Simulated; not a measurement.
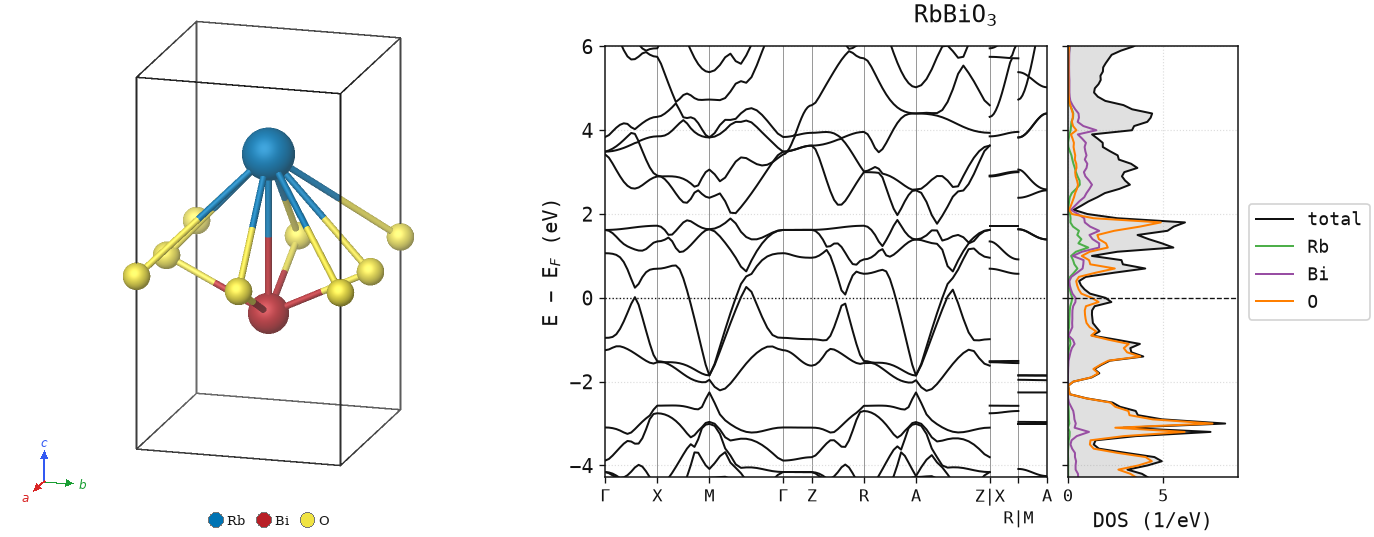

Band structure and density of states of RbBiO3, space group P4mm, 5 atoms in the cell, beside the structure. Computed with an electronic-structure code: DFT PBE, scalar-relativistic, plane waves, PAW, no spin polarisation, 10×10×6 k mesh, 420 eV cutoff, Gaussian smearing of 0.1 eV. Energies are counted from the Fermi level. The partial curves are projected on Löwdin-orthogonalised atomic shells; they sum to less than the total at higher energies, where shells without a projector contribute.

A metal: 2 bands cross the Fermi level along this path. At Γ the nearest levels lie 0.95 eV below and 1.06 eV above the Fermi level. The density of states at the Fermi level isn't well fixed here: it changes fast, and within 0.3 eV it runs from 0.69 to 2.3 per eV and cell. By projected weight, the states within 0.3 eV of the Fermi level are O (70 %) and Bi (20 %).

The structure is an invented one, so it need not be a known or stable phase. Spin-orbit coupling is left out, which matters for Bi.

Timing: the PBE single point behind this (5 atoms in its input) needed 2.6 min of wall time on one thread of Arm Neoverse V1, with a peak memory of 0.63 GiB. The host was shared, and the program was a development build.
